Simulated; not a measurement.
# A look at 50SiO₂–25CaO–25Al₂O₃ (mol %) glass

A 50SiO₂–25CaO–25Al₂O₃ (mol %) glass at 2.77 g/cm³. The cell comes from a melt at 4000 K, run with the pair potential of Pedone and co-workers (2006) and cooled to 300 K at 60 K/ps. After that cell and atoms were relaxed with PBE, which took the density from 2.71 to 2.77 g/cm³. The frame is the periodic cell; solids at its faces reach over the edge.

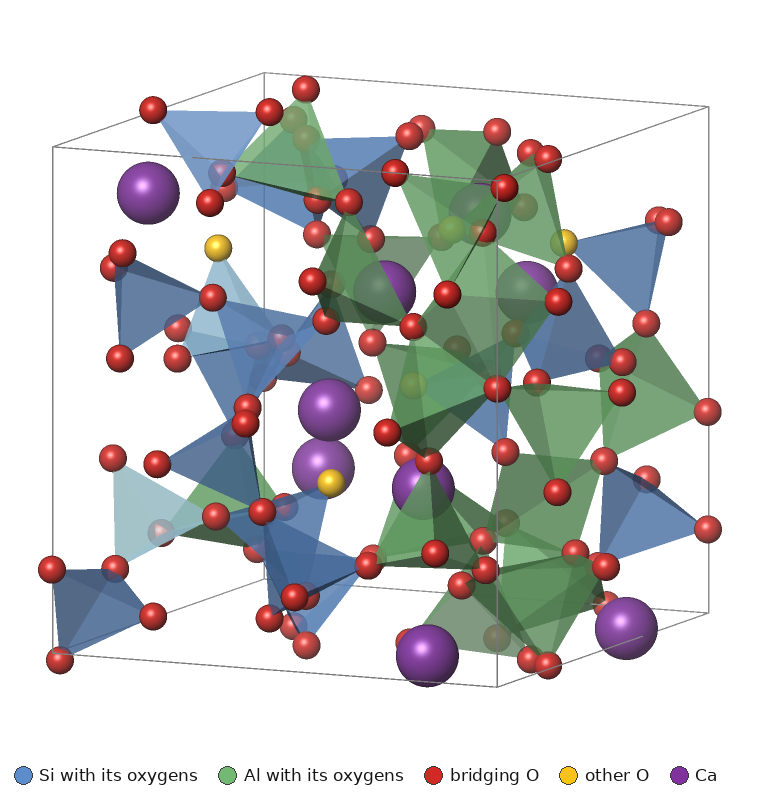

Each solid has a Si or Al atom inside and that atom's oxygens at its corners. 67 of the 72 oxygens (red) bridge: they belong to two or more such atoms. The other 5 (yellow) don't. Of the 79 pairs of neighbouring polyhedra, 77 share a corner and 2 an edge. Real glass of this kind has fewer aluminium atoms without exactly four oxygens; some of these come from the fast quench.

Unless a measurement is named, the values are calculated.

Run time: 2.6 min on 8 threads of Arm Neoverse V2, shared host (cell relaxation, PBE, CaAl2Si2O8, 117 atoms, k-mesh 1×1×1, cutoff 420 eV).
